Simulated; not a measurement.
# NiO, 4 atoms: a single-point run on CPU cores

Aim: a converged self-consistent solution for NiO in a cell of 4 atoms, and what it costs in time.

Method: run time, single point, PBE+U, NC, in the program early development.

## Step 1: Starting point

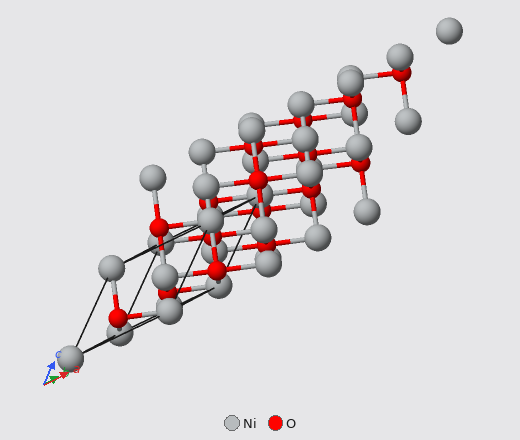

The starting structure, seen slightly off an axis (nickel light grey, oxygen red). 2×2×2 cells are drawn. Atoms on the faces are drawn again on the opposite ones.

The atoms stand a little off the sites of a more symmetric structure (Fm-3m at a tolerance of 0.3 Å), so results at this geometry aren't those of that ideal crystal.

Structure file:

```cif
data_structure
_symmetry_space_group_name_H-M 'P 1'
_symmetry_Int_Tables_number 1
_cell_length_a 5.1072
_cell_length_b 5.1072
_cell_length_c 5.1072
_cell_angle_alpha 33.557
_cell_angle_beta 33.557
_cell_angle_gamma 33.557
_cell_volume 36.26
loop_
_atom_site_label
_atom_site_type_symbol
_atom_site_fract_x
_atom_site_fract_y
_atom_site_fract_z
_atom_site_occupancy
Ni1 Ni 0.99561 0.00417 0.00317 1
Ni2 Ni 0.49706 0.49995 0.49939 1
O1 O 0.25182 0.25346 0.24513 1
O2 O 0.74434 0.75403 0.74919 1
```

## Step 2: The calculation

Input file input.yaml:

```yaml
crystal:
  lattice:
    - [4.17, 2.085, 2.085]
    - [2.085, 4.17, 2.085]
    - [2.085, 2.085, 4.17]
  atoms:
    - { symbol: Ni, position: [-0.00438763, 0.0041692, 0.0031653], spin: 2.0 }
    - { symbol: Ni, position: [0.49706083, 0.49994522, 0.49939389], spin: -2.0 }
    - { symbol: O, position: [0.25181912, 0.25346468, 0.24512632] }
    - { symbol: O, position: [0.74434017, 0.75402918, 0.7491932] }
kpoints:
  mp_grid: { grid: [3, 3, 3], shift: [0, 0, 0] }
hamiltonian:
  xc: pbe
  pseudopotentials: { kind: nc }
  hubbard: [{ species: Ni, l: d, shell: 3, u_eff: 4.0 }]
scf:
  occupations: { method: fermi_dirac }
  convergence: { dm_fallback: { after: 8, dr2: "1.0e-12 eV" } }
magnetization:
  spin_polarized: true
output:
  forces: true
```

Started as:

```bash
> dft run input --backend cpu --max-ram 8GiB --threads 2 --events-out ev
```

The run wrote its events to ev, one JSON record a line, each with the seconds since the start. This is an excerpt: events on set-up of hardware, phases and memory, routine notices, empty fields, the tables of k points, levels and occupations and some bookkeeping fields are left out, and numbers are rounded. The stream was stored slimmed: long arrays are kept only as their count, sum of squares and largest size, and of events that repeat many times not all were kept.

ev:

```text
{"event":"step_started","wall_s":0.326,"data":{"kind":"scf"}}
{"event":"scf_started","wall_s":0.436,"data":{"index":0,"role":"production"}}
{"event":"scf_iter","wall_s":1.985,"data":{"iter":1,"output_side_evaluated":false,"harris_foulkes_ev":-10200.667949,"e_count_term_ev":0.0,"delta":0.277143,"dr2_ev":57.064373,"dr2_mag_ev":8.282292,"dr2_mag_gated":true,"dr2_onsite_ev":2.205737,"dr2_onsite_gated":true,"dr2_pauli_tau_gated":false,"ethr_ev":0.1,"mixer_reset":false,"mag_mub":0.002608,"minority_exchange_residual_ev":0.0,"beta_mag":0.3,"m_abs_mub":0.987462}}
{"event":"scf_iter","wall_s":2.973,"data":{"iter":2,"output_side_evaluated":false,"harris_foulkes_ev":-10199.386312,"e_count_term_ev":0.0,"abs_delta_harris_foulkes_plus_count_term_ev":1.281637,"delta":0.212927,"dr2_ev":27.719474,"dr2_mag_ev":4.0836,"dr2_mag_gated":true,"dr2_onsite_ev":2.960074,"dr2_onsite_gated":true,"dr2_pauli_tau_gated":false,"band_drift_ev":8.56224,"ethr_ev":0.1,"mixer_reset":false,"mag_mub":-0.06725,"minority_exchange_residual_ev":0.0,"beta_mag":1.0,"m_abs_mub":3.676975}}
{"event":"scf_iter","wall_s":3.811,"data":{"iter":3,"output_side_evaluated":false,"harris_foulkes_ev":-10196.195118,"e_count_term_ev":0.0,"abs_delta_harris_foulkes_plus_count_term_ev":3.191194,"delta":0.09444,"dr2_ev":3.631945,"dr2_mag_ev":0.06168,"dr2_mag_gated":true,"dr2_onsite_ev":1.37399,"dr2_onsite_gated":true,"dr2_pauli_tau_gated":false,"band_drift_ev":3.27896,"ethr_ev":0.05775,"mixer_reset":false,"mag_mub":1.066e-05,"minority_exchange_residual_ev":0.0,"beta_mag":0.3,"m_abs_mub":3.532726,"period2_ratio":0.47914}}
{"event":"scf_iter","wall_s":4.733,"data":{"iter":4,"output_side_evaluated":false,"harris_foulkes_ev":-10197.166352,"e_count_term_ev":0.0,"abs_delta_harris_foulkes_plus_count_term_ev":0.971233,"delta":0.09442,"dr2_ev":6.149716,"dr2_mag_ev":0.454244,"dr2_mag_gated":true,"dr2_onsite_ev":0.279254,"dr2_onsite_gated":true,"dr2_pauli_tau_gated":false,"band_drift_ev":2.915591,"ethr_ev":0.007567,"mixer_reset":false,"mag_mub":-0.0003888,"minority_exchange_residual_ev":0.0,"beta_mag":0.3,"m_abs_mub":2.913001,"period2_ratio":1.742051}}
{"event":"scf_iter","wall_s":6.127,"data":{"iter":5,"output_side_evaluated":false,"harris_foulkes_ev":-10196.405336,"e_count_term_ev":0.0,"abs_delta_harris_foulkes_plus_count_term_ev":0.761015,"delta":0.02851,"dr2_ev":0.309767,"dr2_mag_ev":0.04783,"dr2_mag_gated":true,"dr2_onsite_ev":0.289966,"dr2_onsite_gated":true,"dr2_pauli_tau_gated":false,"band_drift_ev":1.906286,"ethr_ev":0.000654,"mixer_reset":false,"mag_mub":3.088e-06,"minority_exchange_residual_ev":0.0,"beta_mag":0.3,"m_abs_mub":3.275992,"period2_ratio":0.292483}}
{"event":"scf_iter","wall_s":7.050,"data":{"iter":6,"output_side_evaluated":false,"harris_foulkes_ev":-10196.684908,"e_count_term_ev":0.0,"abs_delta_harris_foulkes_plus_count_term_ev":0.279571,"delta":0.03802,"dr2_ev":0.81621,"dr2_mag_ev":0.09684,"dr2_mag_gated":true,"dr2_onsite_ev":0.280791,"dr2_onsite_gated":true,"dr2_pauli_tau_gated":false,"band_drift_ev":0.970668,"ethr_ev":0.0006453,"mixer_reset":false,"mag_mub":1.023e-07,"minority_exchange_residual_ev":0.0,"beta_mag":1.0,"m_abs_mub":3.49423,"period2_ratio":1.688175}}
{"event":"scf_iter","wall_s":7.754,"data":{"iter":7,"output_side_evaluated":false,"harris_foulkes_ev":-10196.694225,"e_count_term_ev":0.0,"abs_delta_harris_foulkes_plus_count_term_ev":0.009317,"delta":0.01394,"dr2_ev":0.187532,"dr2_mag_ev":0.0006177,"dr2_mag_gated":true,"dr2_onsite_ev":0.127844,"dr2_onsite_gated":true,"dr2_pauli_tau_gated":false,"band_drift_ev":0.481086,"ethr_ev":0.0006453,"mixer_reset":false,"mag_mub":2.044e-08,"minority_exchange_residual_ev":0.0,"beta_mag":0.3,"m_abs_mub":3.490614,"period2_ratio":0.404314}}
{"event":"scf_iter","wall_s":8.500,"data":{"iter":8,"output_side_evaluated":false,"harris_foulkes_ev":-10196.713614,"e_count_term_ev":0.0,"abs_delta_harris_foulkes_plus_count_term_ev":0.01939,"delta":0.003426,"dr2_ev":0.003369,"dr2_mag_ev":0.001474,"dr2_mag_gated":true,"dr2_onsite_ev":0.04537,"dr2_onsite_gated":true,"dr2_pauli_tau_gated":false,"band_drift_ev":0.432866,"ethr_ev":0.0003907,"mixer_reset":true,"mag_mub":-1.176e-08,"minority_exchange_residual_ev":0.0,"beta_mag":0.3,"m_abs_mub":3.442047}}
{"event":"scf_iter","wall_s":9.225,"data":{"iter":9,"output_side_evaluated":false,"harris_foulkes_ev":-10196.738098,"e_count_term_ev":0.0,"abs_delta_harris_foulkes_plus_count_term_ev":0.02448,"delta":0.001987,"dr2_ev":0.00279,"dr2_mag_ev":0.0004865,"dr2_mag_gated":true,"dr2_onsite_ev":0.02743,"dr2_onsite_gated":true,"dr2_pauli_tau_gated":false,"band_drift_ev":0.06608,"ethr_ev":7.019e-06,"mixer_reset":false,"mag_mub":1.785e-10,"minority_exchange_residual_ev":0.0,"beta_mag":0.602752,"m_abs_mub":3.464015}}
{"event":"scf_iter","wall_s":10.017,"data":{"iter":10,"output_side_evaluated":false,"harris_foulkes_ev":-10196.765001,"e_count_term_ev":0.0,"abs_delta_harris_foulkes_plus_count_term_ev":0.0269,"delta":0.003741,"dr2_ev":0.01168,"dr2_mag_ev":0.0001417,"dr2_mag_gated":true,"dr2_onsite_ev":0.002351,"dr2_onsite_gated":true,"dr2_pauli_tau_gated":false,"band_drift_ev":0.165242,"ethr_ev":5.812e-06,"mixer_reset":false,"mag_mub":-1.004e-08,"minority_exchange_residual_ev":0.0,"beta_mag":0.584469,"m_abs_mub":3.460945,"period2_ratio":0.168968}}
{"event":"scf_iter","wall_s":10.793,"data":{"iter":11,"output_side_evaluated":false,"harris_foulkes_ev":-10196.766783,"e_count_term_ev":0.0,"abs_delta_harris_foulkes_plus_count_term_ev":0.001782,"delta":0.00154,"dr2_ev":0.0005664,"dr2_mag_ev":0.0004375,"dr2_mag_gated":true,"dr2_onsite_ev":6.694e-05,"dr2_onsite_gated":true,"dr2_pauli_tau_gated":false,"band_drift_ev":0.08945,"ethr_ev":5.812e-06,"mixer_reset":false,"mag_mub":6.684e-10,"minority_exchange_residual_ev":0.0,"beta_mag":0.752635,"m_abs_mub":3.487842,"period2_ratio":0.0766}}
{"event":"scf_iter","wall_s":11.701,"data":{"iter":12,"output_side_evaluated":false,"harris_foulkes_ev":-10196.767294,"e_count_term_ev":0.0,"abs_delta_harris_foulkes_plus_count_term_ev":0.0005101,"delta":0.001232,"dr2_ev":0.001308,"dr2_mag_ev":6.777e-05,"dr2_mag_gated":true,"dr2_onsite_ev":2.084e-05,"dr2_onsite_gated":true,"dr2_pauli_tau_gated":false,"band_drift_ev":0.03878,"ethr_ev":1.18e-06,"mixer_reset":false,"mag_mub":-4.869e-09,"minority_exchange_residual_ev":0.0,"beta_mag":0.516237,"m_abs_mub":3.489191,"period2_ratio":0.719045}}
{"event":"scf_iter","wall_s":12.508,"data":{"iter":13,"output_side_evaluated":false,"harris_foulkes_ev":-10196.767041,"e_count_term_ev":0.0,"abs_delta_harris_foulkes_plus_count_term_ev":0.0002525,"delta":0.0001826,"dr2_ev":6.222e-06,"dr2_mag_ev":7.97e-06,"dr2_mag_gated":true,"dr2_onsite_ev":2.045e-06,"dr2_onsite_gated":true,"dr2_pauli_tau_gated":false,"band_drift_ev":0.02822,"ethr_ev":1.18e-06,"mixer_reset":false,"mag_mub":-8.731e-10,"minority_exchange_residual_ev":0.0,"beta_mag":0.534442,"m_abs_mub":3.488256,"period2_ratio":0.512975}}
{"event":"scf_iter","wall_s":13.502,"data":{"iter":14,"output_side_evaluated":false,"harris_foulkes_ev":-10196.767044,"e_count_term_ev":0.0,"abs_delta_harris_foulkes_plus_count_term_ev":2.708e-06,"delta":4.819e-05,"dr2_ev":3.206e-07,"dr2_mag_ev":3.523e-07,"dr2_mag_gated":true,"dr2_onsite_ev":1.756e-07,"dr2_onsite_gated":true,"dr2_pauli_tau_gated":false,"band_drift_ev":0.002911,"ethr_ev":1.296e-08,"mixer_reset":false,"mag_mub":-1.049e-09,"minority_exchange_residual_ev":0.0,"beta_mag":0.645404,"m_abs_mub":3.488458,"period2_ratio":1.125166}}
{"event":"scf_iter","wall_s":14.450,"data":{"iter":15,"output_side_evaluated":false,"harris_foulkes_ev":-10196.767044,"e_count_term_ev":0.0,"abs_delta_harris_foulkes_plus_count_term_ev":2.465e-07,"delta":3.546e-05,"dr2_ev":4.051e-07,"dr2_mag_ev":1.583e-07,"dr2_mag_gated":true,"dr2_onsite_ev":9.586e-08,"dr2_onsite_gated":true,"dr2_pauli_tau_gated":false,"band_drift_ev":0.001397,"ethr_ev":6.679e-10,"mixer_reset":false,"mag_mub":-8.77e-10,"minority_exchange_residual_ev":0.0,"beta_mag":0.73266,"m_abs_mub":3.488419,"period2_ratio":1.073532}}
{"event":"scf_iter","wall_s":15.379,"data":{"iter":16,"output_side_evaluated":false,"harris_foulkes_ev":-10196.767044,"e_count_term_ev":0.0,"abs_delta_harris_foulkes_plus_count_term_ev":3.586e-07,"delta":3.815e-05,"dr2_ev":1.343e-06,"dr2_mag_ev":8.087e-08,"dr2_mag_gated":true,"dr2_onsite_ev":5.128e-08,"dr2_onsite_gated":true,"dr2_pauli_tau_gated":false,"band_drift_ev":0.001908,"ethr_ev":6.679e-10,"mixer_reset":false,"mag_mub":-1.261e-09,"minority_exchange_residual_ev":0.0,"beta_mag":0.555821,"m_abs_mub":3.488422,"period2_ratio":0.672274}}
{"event":"scf_iter","wall_s":21.240,"data":{"iter":17,"free_energy_ev":-10196.767044,"output_side_evaluated":true,"harris_foulkes_ev":-10196.767044,"e_count_term_ev":0.0,"abs_delta_harris_foulkes_plus_count_term_ev":2.182e-07,"delta":1.232e-05,"dr2_ev":1.824e-08,"dr2_mag_ev":1.91e-08,"dr2_mag_gated":true,"dr2_onsite_ev":1.15e-08,"dr2_onsite_gated":true,"dr2_pauli_tau_gated":false,"band_drift_ev":0.00136,"ethr_ev":6.679e-10,"mixer_reset":false,"mag_mub":-1e-09,"minority_exchange_residual_ev":0.0,"m_abs_mub":3.488401}}
{"event":"scf_done","wall_s":21.241,"data":{"n_iterations":17,"n_hpsi":43763,"n_hpsi_bands":3864,"free_energy_ev":-10196.767044,"lagrangian_ev":-10196.767044,"components":{"e_band":-685.329636,"e_kinetic":5224.683388,"e_local":-8369.204413,"e_nonlocal":-2178.457681,"e_hartree":3082.392989,"e_xc":-1446.066627,"e_vxc":-1496.497485,"e_exx":0.0,"e_hubbard":1.369757,"e_vhub":-30.642545,"e_paw":0.0,"e_vpaw":0.0,"e_vtau":0.0,"e_constraint_dc":0.0,"e_ewald":-6511.484457,"e_disp":0.0,"e_smearing":-1.968e-07,"e_veff_alias":9.095e-12,"e_penalty":0.0},"n_electrons":48.0,"spin_occupation_sums":[24.0,24.0],"spin_contamination":1.856938,"fermi_energy_ev":14.679084,"magnetization_mub":-1e-09,"absolute_magnetization_mub":3.488401,"site_moments_mub":[1.596667,-1.597427,-0.001766,0.0004442],"missing_band_search":"by_band_table","post_processed":false,"stopped_at_budget":false,"ns_held":false,"mixing_algorithm":"MSR1","hubbard":{"n_bare":[[4.920424,4.584551],[4.602985,4.925538]]},"scf_correction_max_component_ev_ang":0.001772,"dielectric_reading":{"verdict":"not_negative","readings":[{"re":0.754265,"abs_im":0.0,"n_memories":5},{"re":0.747551,"abs_im":0.0,"n_memories":6},{"re":0.610381,"abs_im":0.0,"n_memories":7},{"re":0.574504,"abs_im":0.0,"n_memories":7}],"read_at":"this_close"}}}
{"event":"finished","wall_s":21.245,"data":{"n_iterations":17,"converged":true,"free_energy_ev":-10196.767044,"memory":{"peak_rss_gib":0.732117},"forces_ev_ang":[[-0.152046,-0.208257,-0.292221],[0.183175,0.240042,0.146317],[-0.129063,-0.06917,0.0388],[0.09797,0.03742,0.107142]]}}
{"event":"step_finished","wall_s":21.259,"data":{"kind":"scf"}}
```

Run time: 21 s. Hardware: 2 threads of Arm Neoverse V2 (Grace), shared host; peak memory 0.9 GiB. 

## Step 3: What the events give

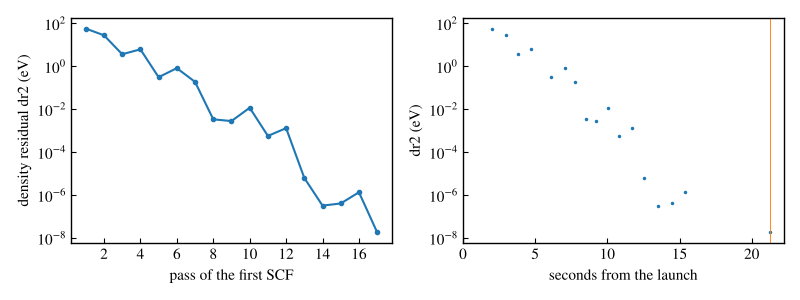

Density residual in the first SCF (left) and of all passes against time (right; orange lines mark finished steps).

The clock, by part of the run:

| stage | seconds | share (%) |
| --- | --- | --- |
| start-up | 0.44 | 2 |
| first SCF | 21 | 98 |
| all after it | 0.018 | 0 |

## Step 4: Summary of results

```
                        quantity                                                     value
  time per pass of the first SCF                                                     1.2 s
                     free energy                       -10196.7670 eV (-2549.1918 eV/atom)
            electrons solved for                                                        48
               SCF passes in all                                                        17
total and absolute magnetisation                                             0.00, 3.49 μB
                    site moments                    Ni -1.60 to +1.60, O -0.00 to +0.00 μB
                   largest force                                                0.390 eV/Å
                       wall time  21 s (2 threads of Arm Neoverse V2 (Grace), shared host)
```

In words: Of the time up to the last event, 98 % went to the first SCF. The state found has moments that cancel. Another start could end lower. The geometry is not relaxed: force components reach 0.29 eV/Å. The k sampling stands for a supercell only 8 Å thick at its thinnest, so the values belong to these settings.
